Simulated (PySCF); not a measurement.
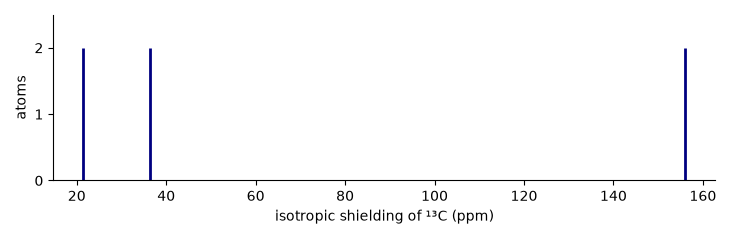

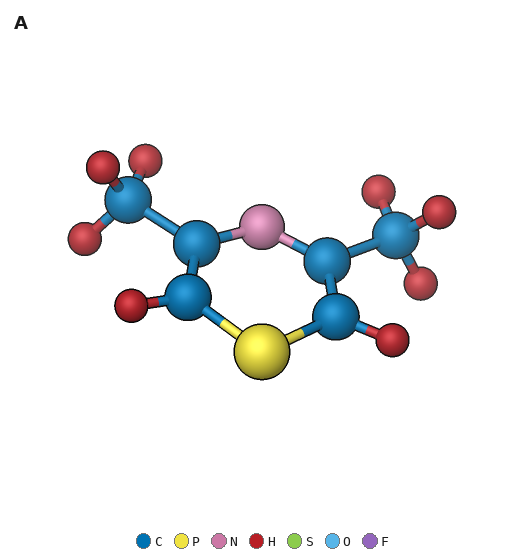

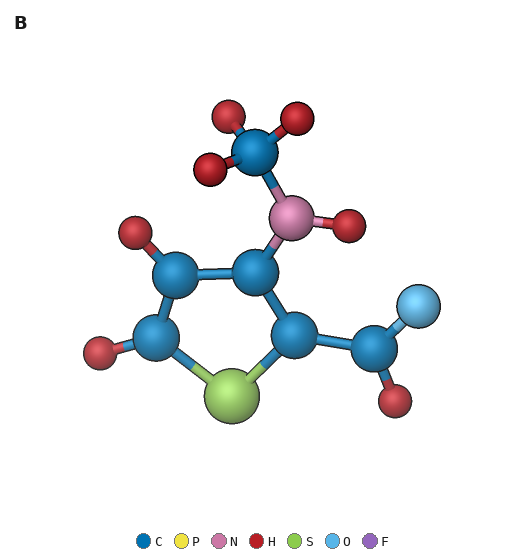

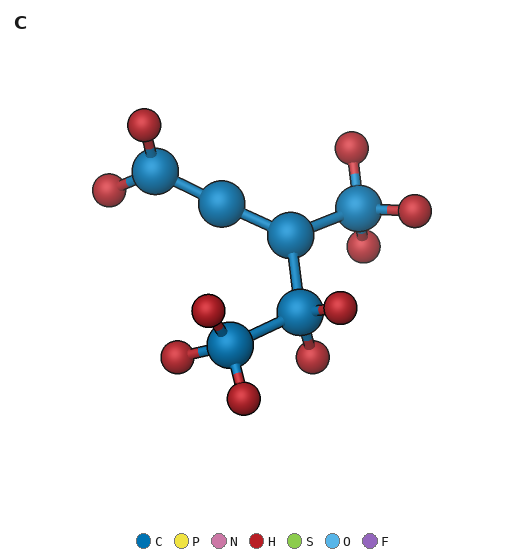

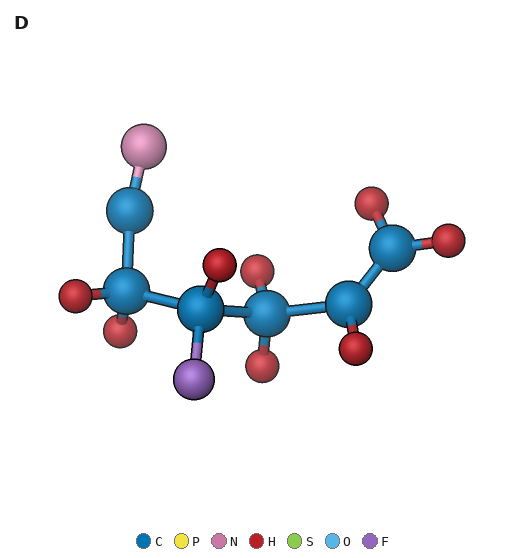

The sticks are computed shieldings of one of the molecules, for one fixed geometry (GFN2-xTB) with near-equal lines merged to their mean. Low shielding means a high chemical shift. Method: GIAO PBE0/pcSseg-1 NMR shielding, non-relativistic, gas phase (PySCF 2.14.0).

### Match the spectrum to a structure.

A, `Cc1cpcc(C)n1`. Its 6 C atoms give lines at 21.5 (2 atoms), 36.4 (2 atoms), 156.1 (2 atoms) ppm.

The geometry is semi-empirical. Around P such bond lengths and angles can be off by a tenth of an ångström or more and by several degrees, and values that hang on the shape move with them.

Cost: 4 timed runs behind this (PBE0/pcSseg-1 NMR shielding; inputs of 16 atoms) took 7.3 to 50 s of wall time each, on one thread of various AMD EPYC, Arm Neoverse and Intel Xeon processors. The hosts were shared with other jobs, which can slow a run.
